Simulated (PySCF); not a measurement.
## NMR shielding calculation of C₇H₁₃AlO₂

The run: NMR shielding calculation of C₇H₁₃AlO₂ (AlMe2(acac)). Method and program: GIAO PBE0/pcSseg-1 Al:pcSseg-2 NMR shielding, non-relativistic, gas phase (PySCF 2.14.0).

The geometry comes from this level: PBE0-D3(BJ)/def2-SVP. Figures and captions count atoms from 1; the log counts them from 0 in places.

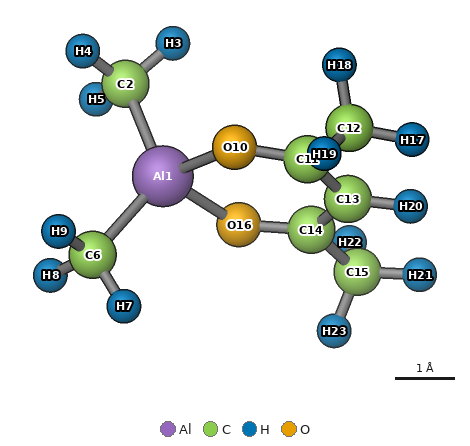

Fig. 1: The input geometry (ball-and-stick view, seen at a tilt; atoms are numbered from 1 in the order of the input). Sticks mark near contacts. Bond lengths as drawn: Al–C 1.96 Å, Al–O 1.87 Å, C–C 1.40 to 1.50 Å, C–H 1.09 to 1.10 Å and C–O 1.27 Å.

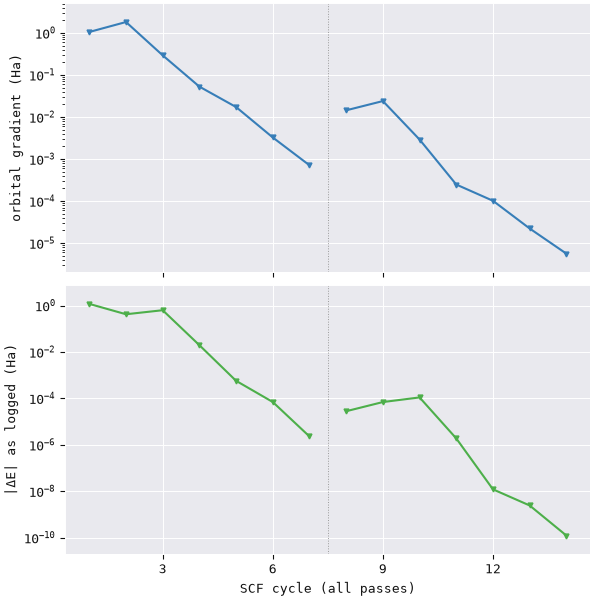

Fig. 2: Convergence of the self-consistent field: orbital gradient and size of the energy change against the SCF cycle. The dotted line marks the change from a coarse to the final integration grid. The first 7 cycles use a coarse grid, the final grid takes over at cycle 8, and the field converges after 14 cycles in all.

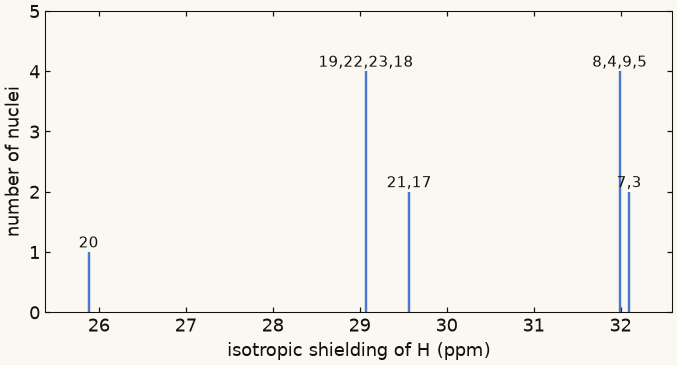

Fig. 3: Isotropic shieldings of the hydrogen nuclei in this fixed geometry, labelled by atom number; shielding grows to the right, so chemical shift grows to the left. The least shielded is H20 (25.9 ppm), the most shielded H3 (32.1 ppm).

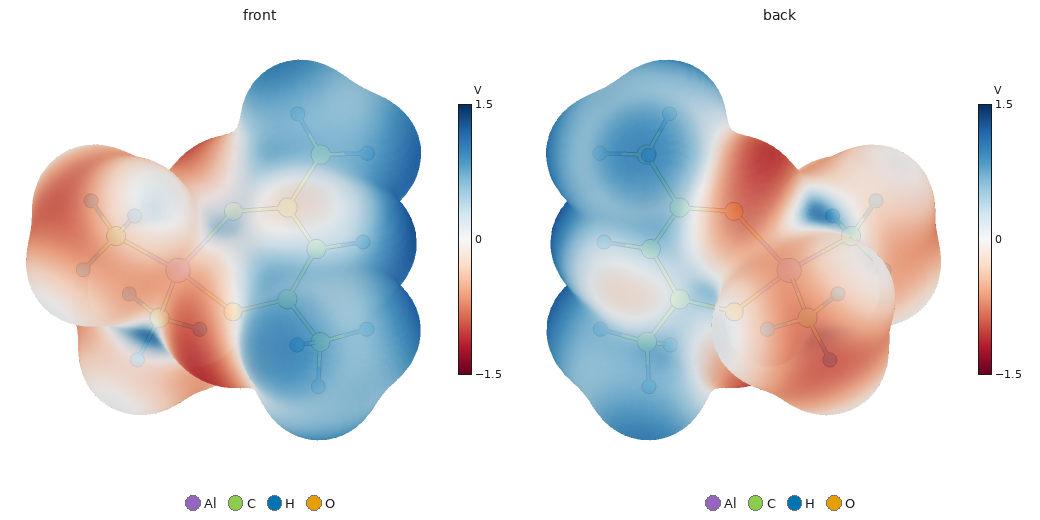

Fig. 4: The molecular electrostatic potential painted on the density surface at 0.002 e/bohr³, seen at a tilt and from behind; the colour scale runs from red (negative) to blue (positive). A positive charge is drawn to the negative regions and a negative charge to the positive ones. Its dipole moment is 4.43 D.

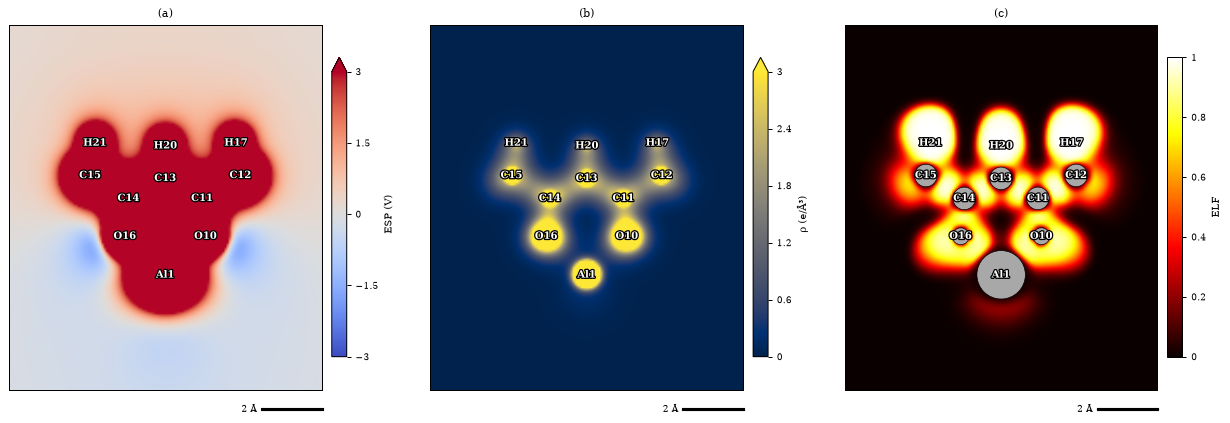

Fig. 5: (a) electrostatic potential; (b) total electron density; (c) ELF on the plane of atoms C13, C14 and C15. Grey discs, where drawn, cover atomic cores. Atoms in the plane: Al, O, C and H. Al–O (1.87 Å): ρ at the midpoint is about 0.61 e/Å³; the ELF peaks at about 0.90 in the valence shell of O, 0.6 Å from its nucleus, and is about 0.55 at the midpoint.

The input that produced these results follows, with the program's output.

## Input file
```
{"job": {"kind": "nmr", "xc": "PBE0", "basis": {"default": "pcSseg-1", "Al": "pcSseg-2"}}, "charge": 0, "multiplicity": 1}
Al     1.206101    -0.019740     0.853958
C      0.962315    -0.060585     2.796787
H     -0.096168     0.043923     3.089107
H      1.520438     0.748498     3.298258
H      1.326002    -1.009160     3.228183
C      2.973500    -0.011128     0.010838
H      2.917551    -0.120680    -1.085326
H      3.613313    -0.827463     0.387361
H      3.512190     0.930431     0.214969
O      0.168816     1.347187     0.120918
C     -0.870703     1.247864    -0.607834
C     -1.488098     2.542143    -1.032630
C     -1.430379     0.025127    -1.008581
C     -0.888156    -1.217454    -0.643382
C     -1.527190    -2.489461    -1.103061
O      0.150549    -1.352840     0.079092
H     -2.380227     2.404440    -1.654971
H     -1.748857     3.124299    -0.135464
H     -0.738739     3.129930    -1.584860
H     -2.323276     0.040063    -1.631890
H     -2.415371    -2.320479    -1.723323
H     -1.799640    -3.089558    -0.221283
H     -0.786713    -3.075706    -1.668624
```

The first line tells a small driver script what to run in PySCF; the rest is the geometry in Å.

Launched with:
```bash
OMP_NUM_THREADS=2 python <driver script> task.json out
```

## The program's output
```
coarse grid: 19464 points
cycle   1  E = -666.6291072672  dE =  1.174e+00  |g| = 1.052e+00  |ddm| = 4.198e+00
cycle   2  E = -666.2090531970  dE =  4.201e-01  |g| = 1.815e+00  |ddm| = 2.304e+00
cycle   3  E = -666.8361473998  dE = -6.271e-01  |g| = 2.927e-01  |ddm| = 1.780e+00
cycle   4  E = -666.8556983459  dE = -1.955e-02  |g| = 5.280e-02  |ddm| = 2.901e-01
cycle   5  E = -666.8562676940  dE = -5.693e-04  |g| = 1.725e-02  |ddm| = 4.692e-02
cycle   6  E = -666.8563372321  dE = -6.954e-05  |g| = 3.261e-03  |ddm| = 1.544e-02
cycle   7  E = -666.8563395094  dE = -2.277e-06  |g| = 7.115e-04  |ddm| = 3.400e-03
final grid: 182600 points
cycle   8  E = -666.9320868238  dE = -2.791e-05  |g| = 1.442e-02  |ddm| = 2.939e-02
cycle   9  E = -666.9320174909  dE =  6.933e-05  |g| = 2.394e-02  |ddm| = 2.585e-02
cycle  10  E = -666.9321270987  dE = -1.096e-04  |g| = 2.912e-03  |ddm| = 1.875e-02
cycle  11  E = -666.9321289763  dE = -1.878e-06  |g| = 2.478e-04  |ddm| = 2.645e-03
cycle  12  E = -666.9321289884  dE = -1.201e-08  |g| = 1.018e-04  |ddm| = 3.159e-04
cycle  13  E = -666.9321289908  dE = -2.423e-09  |g| = 2.233e-05  |ddm| = 1.069e-04
cycle  14  E = -666.9321289909  dE = -1.230e-10  |g| = 5.632e-06  |ddm| = 3.103e-05
converged SCF energy = -666.9321289909

GIAO shielding tensors (ppm)
atom      isotropic    diamagn.    paramagn.     s11        s22        s33       span
  0 Al     411.755     799.588    -387.833    341.740    353.507    540.020    198.280
  1 C      196.649     253.013     -56.364    194.171    196.135    199.642      5.471
  2 H       32.104      32.833      -0.729     27.750     29.961     38.600     10.850
  3 H       31.983      30.072       1.911     27.992     28.947     39.010     11.019
  4 H       32.010      30.396       1.614     28.087     28.981     38.963     10.876
  5 C      196.685     252.941     -56.256    194.154    196.380    199.520      5.366
  6 H       32.095      32.757      -0.662     27.752     29.906     38.628     10.877
  7 H       31.970      30.025       1.946     27.965     28.952     38.994     11.029
  8 H       31.999      30.387       1.612     28.066     28.986     38.946     10.880
  9 O       21.597     403.478    -381.881   -167.048   -109.995    341.833    508.881
 10 C      -13.839     250.805    -264.644   -110.220    -40.369    109.071    219.291
 11 C      156.034     250.392     -94.359    136.804    143.755    187.543     50.739
 12 C       79.023     265.571    -186.548    -23.638    128.515    132.192    155.830
 13 C      -13.973     250.819    -264.791   -110.227    -40.757    109.065    219.292
 14 C      155.993     250.421     -94.428    136.744    143.699    187.535     50.791
 15 O       20.007     403.525    -383.518   -170.396   -111.601    342.019    512.415
 16 H       29.572      29.181       0.391     25.562     29.077     34.077      8.515
 17 H       29.075      28.597       0.479     25.573     27.763     33.891      8.318
 18 H       29.069      28.584       0.485     25.566     27.752     33.890      8.325
 19 H       25.883      35.942     -10.059     23.413     23.563     30.673      7.260
 20 H       29.568      29.191       0.378     25.563     29.077     34.066      8.503
 21 H       29.071      28.613       0.458     25.565     27.770     33.879      8.314
 22 H       29.073      28.580       0.493     25.575     27.750     33.894      8.319
```

## Key numbers

```csv
quantity,value
outcome,converged
total energy,−666.932129 hartree
HOMO,−6.73 eV
LUMO,−1.85 eV
dipole moment,4.43 D
"isotropic shielding, Al",411.8 ppm
"isotropic shielding, C",−14.0 to 196.7 ppm
"isotropic shielding, H",25.9 to 32.1 ppm
"isotropic shielding, O",20.0 to 21.6 ppm
hardware,"2 CPU threads, shared host"
wall time,42 s (CPU time 100 s)
peak memory,2.1 GiB
```

Hardware used: 2 threads of Intel Xeon 6975P-C. The machine was shared with other jobs.
